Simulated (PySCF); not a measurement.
# CH9GaSi2 (SMILES [SiH3][CH]([SiH3])[GaH2]): levels of theory compared

We compute a comparison of 5 runs (HF/STO-3G, HF/3-21G, HF/def2-SVP, B3LYP/STO-3G, CCSD(T)/3-21G) of CH9GaSi2. The job is set up through a Python script.

The results are computed with PySCF 2.14.0.

## 1. The molecule

CH9GaSi2: 13 atoms, total charge 0, spin state singlet. As SMILES, `[SiH3][CH]([SiH3])[GaH2]`. Geometry: a GFN2-xTB relaxation, a rough one for these elements and not checked as a minimum.

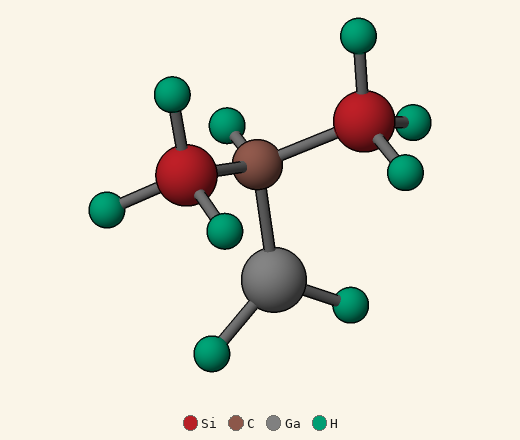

The structure, seen from a chosen angle (silicon red, carbon brown, gallium grey, hydrogen teal).

## 2. Energy and gradient at HF/STO-3G (run 1)

File calc.py:

```python
from pyscf import gto

mol = gto.M(
    atom='''
Si    -0.584070     1.573290    -0.637700
C     -0.476310    -0.264310    -0.166200
Si     1.032650    -1.219720    -0.814930
Ga    -0.379590    -0.337850     1.859100
H     -0.631240     1.726580    -2.097460
H     -1.800980     2.161900    -0.052560
H      0.598190     2.277130    -0.110320
H     -1.383450    -0.771440    -0.513780
H      1.013640    -1.271520    -2.282480
H      2.260790    -0.541200    -0.364430
H      1.016470    -2.593550    -0.284050
H      0.223370    -1.571810     2.660020
H     -0.889460     0.832520     2.804790
''',
    spin=0,
    basis='sto-3g',
    max_memory=1860,
    verbose=3,
)

myscf = mol.RHF()
myscf.conv_tol = 1e-10
myscf.kernel()
if not myscf.converged:
    myscf = myscf.newton().run(myscf.mo_coeff, myscf.mo_occ)

energy = myscf.e_tot
print('E(%s) = %.9f' % ('HF', energy))
grad = myscf.nuc_grad_method().kernel()
dip = myscf.dip_moment()
pop, q = myscf.mulliken_pop()
```

Command:

```bash
$ OMP_NUM_THREADS=1 python calc.py
```

What it wrote:

```text
SCF not converged.
SCF energy = -2514.71092374642
converged SCF energy = -2514.71092374978
E(HF) = -2514.710923750
--------------- SecondOrderRHF gradients ---------------
         x                y                z
0 Si     0.0002799229    -0.0002462451     0.0037140384
1 C    -0.0106032273    -0.0056325309    -0.0424587980
2 Si    -0.0007084495     0.0005466593     0.0025907961
3 Ga     0.0003866814     0.0009608495    -0.0221784284
4 H    -0.0011796820    -0.0005650833    -0.0234838596
5 H    -0.0225092703     0.0089421916     0.0117929290
6 H     0.0221613336     0.0111374552     0.0109728916
7 H    -0.0096736178    -0.0040755780    -0.0058668520
8 H    -0.0028743975    -0.0002901274    -0.0235612461
9 H     0.0211356802     0.0138380970     0.0094713523
10 H    -0.0020794104    -0.0244687993     0.0112028161
11 H     0.0233325106    -0.0434920354     0.0314504811
12 H    -0.0176680737     0.0433451466     0.0363538794
----------------------------------------------
Dipole moment(X, Y, Z, Debye): -0.37075, -0.22530, -0.36712
 ** Mulliken pop  **
pop of  0 Si 1s           1.99961
pop of  0 Si 2s           1.98732
pop of  0 Si 3s           1.18529
pop of  0 Si 2px          1.96469
pop of  0 Si 2py          1.96479
pop of  0 Si 2pz          1.96416
pop of  0 Si 3px          0.76549
pop of  0 Si 3py          0.73013
pop of  0 Si 3pz          0.76160
pop of  1 C 1s            1.99276
pop of  1 C 2s            1.31799
pop of  1 C 2px           1.02731
pop of  1 C 2py           1.06978
pop of  1 C 2pz           1.08481
pop of  2 Si 1s           1.99961
pop of  2 Si 2s           1.98730
pop of  2 Si 3s           1.18548
pop of  2 Si 2px          1.96476
pop of  2 Si 2py          1.96472
pop of  2 Si 2pz          1.96417
pop of  2 Si 3px          0.73712
pop of  2 Si 3py          0.75983
pop of  2 Si 3pz          0.76236
pop of  3 Ga 1s           1.99999
pop of  3 Ga 2s           1.99929
pop of  3 Ga 3s           1.99869
pop of  3 Ga 4s           1.20609
pop of  3 Ga 2px          1.99955
pop of  3 Ga 2py          1.99965
pop of  3 Ga 2pz          1.99964
pop of  3 Ga 3px          1.97722
pop of  3 Ga 3py          1.98359
pop of  3 Ga 3pz          1.98451
pop of  3 Ga 4px          0.21499
pop of  3 Ga 4py          0.77407
pop of  3 Ga 4pz          0.79069
pop of  3 Ga 3dxy         1.96508
pop of  3 Ga 3dyz         1.92826
pop of  3 Ga 3dz^2        1.91106
pop of  3 Ga 3dxz         1.95141
pop of  3 Ga 3dx2-y2      1.97491
pop of  4 H 1s            1.17050
pop of  5 H 1s            1.16515
pop of  6 H 1s            1.17008
pop of  7 H 1s            0.96419
pop of  8 H 1s            1.16686
pop of  9 H 1s            1.17053
pop of  10 H 1s           1.16299
pop of  11 H 1s           1.11458
pop of  12 H 1s           1.11536
 ** Mulliken atomic charges  **
charge of    0Si =      0.67693
charge of    1C =     -0.49265
charge of    2Si =      0.67464
charge of    3Ga =      0.34133
charge of    4H =     -0.17050
charge of    5H =     -0.16515
charge of    6H =     -0.17008
charge of    7H =      0.03581
charge of    8H =     -0.16686
charge of    9H =     -0.17053
charge of   10H =     -0.16299
charge of   11H =     -0.11458
charge of   12H =     -0.11536
```

Run time: 13 s. Hardware: 1 thread of Intel Xeon at 2.50GHz (Skylake/Cascade Lake), shared host; peak memory 0.12 GiB.

## 3. Energy and forces at HF/3-21G (run 2)

File run.py:

```python
import pyscf.grad
from pyscf import gto, scf

system = gto.M(
    atom='''
Si    -1.103732     2.973087    -1.205078
C     -0.900095    -0.499474    -0.314072
Si     1.951426    -2.304937    -1.539995
Ga    -0.717321    -0.638444     3.513190
H     -1.192871     3.262763    -3.963625
H     -3.403359     4.085399    -0.099324
H      1.130415     4.303152    -0.208475
H     -2.614342    -1.457810    -0.970903
H      1.915502    -2.402825    -4.313262
H      4.272274    -1.022720    -0.688673
H      1.920850    -4.901099    -0.536777
H      0.422108    -2.970290     5.026709
H     -1.680836     1.573235     5.300285
''',
    verbose=3,
    basis='3-21g',
    charge=0,
    max_memory=1860,
    unit='bohr',
)

mf = scf.RHF(system)
mf.conv_tol = 1e-10
mf.kernel()
if not mf.converged:
    mf = mf.newton().run(mf.mo_coeff, mf.mo_occ)

e_final = mf.e_tot
print(f'total energy: {e_final:.8f} hartree')
grad = mf.Gradients().kernel()
dip = mf.dip_moment()
pop, q = mf.mulliken_pop()
```

Command:

```bash
$ OMP_NUM_THREADS=1 python run.py
```

What it wrote:

```text
converged SCF energy = -2531.48017287553
total energy: -2531.48017288 hartree
--------------- RHF gradients ---------------
         x                y                z
0 Si     0.0032106946     0.0116093529     0.0022614459
1 C    -0.0031411858    -0.0006393919    -0.0284740537
2 Si     0.0118848465    -0.0028430523     0.0014074801
3 Ga     0.0069483797     0.0036871874     0.0093764148
4 H    -0.0004840249    -0.0043952928     0.0086256436
5 H     0.0043583309    -0.0045578675    -0.0020077982
6 H    -0.0050831395    -0.0046703733    -0.0023084387
7 H    -0.0035568749    -0.0016984529    -0.0031387053
8 H    -0.0033068318     0.0011552442     0.0088001989
9 H    -0.0068951720    -0.0020013404    -0.0021273749
10 H    -0.0021963419     0.0060474169    -0.0014541235
11 H    -0.0018240660     0.0012016073     0.0045761181
12 H     0.0000853850    -0.0028950376     0.0044631930
----------------------------------------------
Dipole moment(X, Y, Z, Debye): -0.55040, -0.30450, -0.29623
 ** Mulliken pop  **
pop of  0 Si 1s           1.99858
pop of  0 Si 2s           1.97460
pop of  0 Si 3s           0.66540
pop of  0 Si 4s           0.50147
pop of  0 Si 2px          1.95728
pop of  0 Si 2py          1.95529
pop of  0 Si 2pz          1.95695
pop of  0 Si 3px          0.53186
pop of  0 Si 3py          0.46945
pop of  0 Si 3pz          0.53699
pop of  0 Si 4px          0.18183
pop of  0 Si 4py          0.08836
pop of  0 Si 4pz          0.17387
pop of  1 C 1s            1.98811
pop of  1 C 2s            0.30216
pop of  1 C 3s            1.31699
pop of  1 C 2px           0.50043
pop of  1 C 2py           0.49863
pop of  1 C 2pz           0.49972
pop of  1 C 3px           0.74672
pop of  1 C 3py           0.79706
pop of  1 C 3pz           0.87247
pop of  2 Si 1s           1.99858
pop of  2 Si 2s           1.97457
pop of  2 Si 3s           0.66484
pop of  2 Si 4s           0.50466
pop of  2 Si 2px          1.95603
pop of  2 Si 2py          1.95664
pop of  2 Si 2pz          1.95688
pop of  2 Si 3px          0.48564
pop of  2 Si 3py          0.51971
pop of  2 Si 3pz          0.53419
pop of  2 Si 4px          0.11770
pop of  2 Si 4py          0.15687
pop of  2 Si 4pz          0.17495
pop of  3 Ga 1s           1.99984
pop of  3 Ga 2s           1.99852
pop of  3 Ga 3s           1.99537
pop of  3 Ga 4s           0.73958
pop of  3 Ga 5s           0.25195
pop of  3 Ga 2px          1.99851
pop of  3 Ga 2py          1.99862
pop of  3 Ga 2pz          1.99855
pop of  3 Ga 3px          1.98328
pop of  3 Ga 3py          1.98658
pop of  3 Ga 3pz          1.98721
pop of  3 Ga 4px          0.12586
pop of  3 Ga 4py          0.45251
pop of  3 Ga 4pz          0.45323
pop of  3 Ga 5px          0.03455
pop of  3 Ga 5py          0.13425
pop of  3 Ga 5pz          0.06086
pop of  3 Ga 3dxy         1.99189
pop of  3 Ga 3dyz         1.98610
pop of  3 Ga 3dz^2        1.97553
pop of  3 Ga 3dxz         1.99339
pop of  3 Ga 3dx2-y2      1.99381
pop of  4 H 1s            0.43421
pop of  4 H 2s            0.76977
pop of  5 H 1s            0.43264
pop of  5 H 2s            0.76250
pop of  6 H 1s            0.43373
pop of  6 H 2s            0.76496
pop of  7 H 1s            0.43720
pop of  7 H 2s            0.29488
pop of  8 H 1s            0.43396
pop of  8 H 2s            0.76622
pop of  9 H 1s            0.43367
pop of  9 H 2s            0.76600
pop of  10 H 1s           0.43258
pop of  10 H 2s           0.76008
pop of  11 H 1s           0.39468
pop of  11 H 2s           0.81470
pop of  12 H 1s           0.39471
pop of  12 H 2s           0.81803
 ** Mulliken atomic charges  **
charge of    0Si =      1.00808
charge of    1C =     -1.52230
charge of    2Si =      0.99874
charge of    3Ga =      0.86001
charge of    4H =     -0.20398
charge of    5H =     -0.19514
charge of    6H =     -0.19869
charge of    7H =      0.26792
charge of    8H =     -0.20018
charge of    9H =     -0.19968
charge of   10H =     -0.19266
charge of   11H =     -0.20937
charge of   12H =     -0.21274
```

Run time: 11 s. Hardware: 1 thread of Intel Xeon at 2.50GHz (Skylake/Cascade Lake), shared host; peak memory 0.15 GiB.

Runs 3 to 4 aren't shown in full; the table further down has their settings and results.

## 4. The energy at CCSD(T)/3-21G (run 5)

File calc.py:

```python
# [SiH3][CH]([SiH3])[GaH2]
from pyscf import gto, cc

mol = gto.M(
    atom='''
Si  -0.584070   1.573290  -0.637700
C   -0.476310  -0.264310  -0.166200
Si   1.032650  -1.219720  -0.814930
Ga  -0.379590  -0.337850   1.859100
H   -0.631240   1.726580  -2.097460
H   -1.800980   2.161900  -0.052560
H    0.598190   2.277130  -0.110320
H   -1.383450  -0.771440  -0.513780
H    1.013640  -1.271520  -2.282480
H    2.260790  -0.541200  -0.364430
H    1.016470  -2.593550  -0.284050
H    0.223370  -1.571810   2.660020
H   -0.889460   0.832520   2.804790
''',
    basis='3-21g',
    verbose=4,
    max_memory=1860,
    charge=0,
)

mf = mol.RHF()
mf.conv_tol = 1e-10
mf.kernel()
if not mf.converged:
    mf = mf.newton().run(mf.mo_coeff, mf.mo_occ)

mycc = cc.CCSD(mf, frozen=20)
mycc.kernel()
e_t = mycc.ccsd_t()
e_tot = mycc.e_tot + e_t
print('E = %.10f Eh' % e_tot)
mf.analyze()
```

Command:

```bash
$ OMP_NUM_THREADS=1 python calc.py
```

What it wrote:

```text
PySCF version 2.14.0

[... 99 lines left out ...]
Total Energy =                       -2531.480172869591115
[... 9 lines left out ...]
MO #3   energy= -68.2985512916365  occ= 2
[... 7 lines left out ...]
MO #11  energy= -6.10810792834449  occ= 2
[... 7 lines left out ...]
MO #19  energy= -4.20364618797566  occ= 2
[... 7 lines left out ...]
MO #27  energy= -0.734534216595681 occ= 2
[... 7 lines left out ...]
MO #35  energy= -0.435176270055193 occ= 2
[... 7 lines left out ...]
MO #43  energy= 0.198134711775663  occ= 0
[... 7 lines left out ...]
MO #51  energy= 0.34905166598493   occ= 0
[... 7 lines left out ...]
MO #59  energy= 0.552024160763364  occ= 0
[... 7 lines left out ...]
MO #67  energy= 1.33820192227851   occ= 0
[... 7 lines left out ...]
MO #75  energy= 2.01989811278663   occ= 0
[... 52 lines left out ...]
pop of  3 Ga 5py          0.00400
pop of  3 Ga 5pz          0.00611
pop of  3 Ga 3dxy         1.99538
pop of  3 Ga 3dyz         1.99243
pop of  3 Ga 3dz^2        1.98767
pop of  3 Ga 3dxz         1.99670
pop of  3 Ga 3dx2-y2      1.99649
pop of  4 H 1s            1.11479
pop of  4 H 2s            0.00139
pop of  5 H 1s            1.11229
pop of  5 H 2s            0.00137
pop of  6 H 1s            1.12160
pop of  6 H 2s            0.00148
pop of  7 H 1s            0.86828
pop of  7 H 2s            0.00720
pop of  8 H 1s            1.11276
pop of  8 H 2s            0.00138
pop of  9 H 1s            1.12227
pop of  9 H 2s            0.00148
pop of  10 H 1s           1.11141
pop of  10 H 2s           0.00143
pop of  11 H 1s           1.12914
pop of  11 H 2s           0.00075
pop of  12 H 1s           1.12965
pop of  12 H 2s           0.00078
 ** Mulliken atomic charges  **
charge of    0Si =      0.56157
charge of    1C =     -0.79876
charge of    2Si =      0.55920
charge of    3Ga =      0.51743
charge of    4H =     -0.11617
charge of    5H =     -0.11366
charge of    6H =     -0.12308
charge of    7H =      0.12453
charge of    8H =     -0.11414
charge of    9H =     -0.12375
charge of   10H =     -0.11283
charge of   11H =     -0.12988
charge of   12H =     -0.13044
Dipole moment(X, Y, Z, Debye): -0.55040, -0.30450, -0.29623
```

Run time: 17 s. Hardware: 1 thread of Intel Xeon at 2.50GHz (Skylake/Cascade Lake), shared host; peak memory 0.24 GiB.

## 5. Overview of the runs

```
run          level  integration grid      task   energy (Eh)  dipole moment (D) of the reference  HOMO energy (eV)  LUMO energy (eV)  wall time
  1      HF/STO-3G                 –  gradient  -2514.710924                                0.57             -6.69              4.89       13 s
  2       HF/3-21G                 –  gradient  -2531.480173                                0.70            -10.39              1.05       11 s
  3    HF/def2-SVP                 –  gradient  -2543.742896                                0.78            -10.61              1.10       56 s
  4   B3LYP/STO-3G                 5  gradient  -2517.524011                                0.71             -2.40             -0.08    1.7 min
  5  CCSD(T)/3-21G                 –    energy  -2531.786911                                0.70            -10.39              1.05       17 s
```

## 6. Results

```
                                           quantity           value
                                run 5: total energy  -2531.78691 Eh
        run 5: dipole moment (Hartree–Fock density)          0.70 D
         run 5: HOMO energy (Hartree–Fock orbitals)       -10.39 eV
         run 5: LUMO energy (Hartree–Fock orbitals)         1.05 eV
       run 5: HOMO–LUMO gap (Hartree–Fock orbitals)        11.44 eV
run 5: correlation energy (20 core orbitals frozen)      -306.7 mEh
                              run 5: (T) correction       -7.24 mEh
                               run 5: T1 diagnostic           0.009
```

Over runs 1, 2, 3, 4 the dipole moment (its size) runs from 0.57 D (HF/STO-3G) to 0.78 D (HF/def2-SVP). Over runs 1, 2, 3, 4 the HOMO–LUMO gap runs from 2.32 eV (B3LYP/STO-3G) to 11.71 eV (HF/def2-SVP). The two ends differ in method and basis. In runs 1, 4 the basis is minimal, so the values are rough. All runs together took 3.4 min, the longest 1.7 min.
